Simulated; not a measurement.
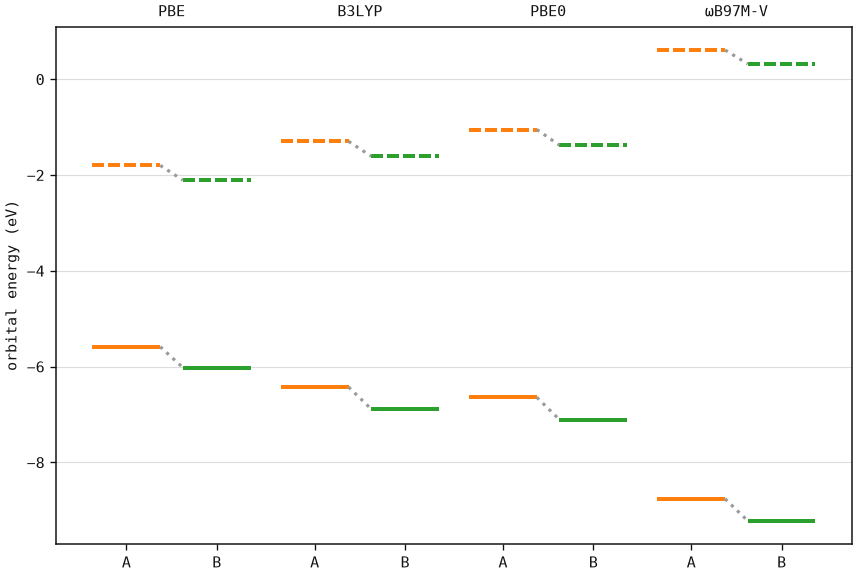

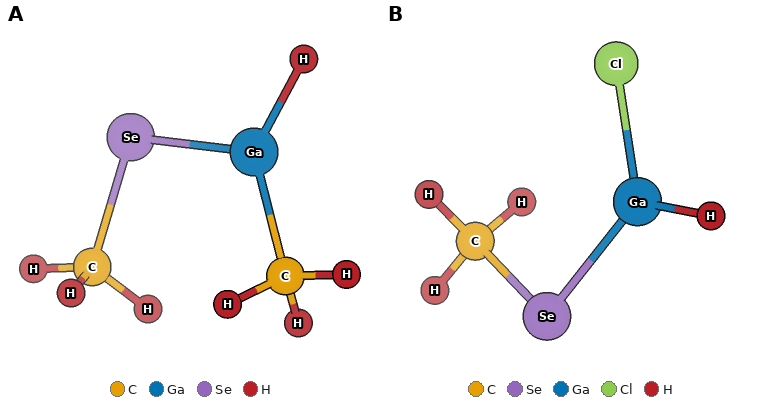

One change: A, C₂H₇GaSe (SMILES [CH3][GaH][Se]C), becomes B, CH₄ClGaSe (SMILES C[Se][GaH][Cl]). CH₃ on Ga is replaced by Cl. HOMO (solid) and LUMO (dashed) computed in def2-TZVPP at PBE0-D4/def2-TZVP geometries, both minima by their frequencies, gas phase. Empty levels above zero depend strongly on the basis.

**What does the change do to HOMO and LUMO?**

PBE: the HOMO falls by 0.44 eV, the LUMO falls by 0.31 eV, and the separation goes from 3.79 to 3.91 eV. B3LYP: the HOMO falls by 0.46 eV, the LUMO falls by 0.31 eV, and the separation goes from 5.13 to 5.28 eV. PBE0: the HOMO falls by 0.47 eV, the LUMO falls by 0.33 eV, and the separation goes from 5.59 to 5.73 eV. ωB97M-V: the HOMO falls by 0.46 eV, the LUMO falls by 0.29 eV, and the separation goes from 9.37 to 9.54 eV.

**Do the functionals agree on the effect?**

They agree on the direction for both levels; the HOMO shift lies between −0.47 and −0.44 eV and the LUMO shift between −0.33 and −0.29 eV, while the separations themselves differ by up to 5.6 eV between functionals.

Caveats: one conformer of each flexible molecule.
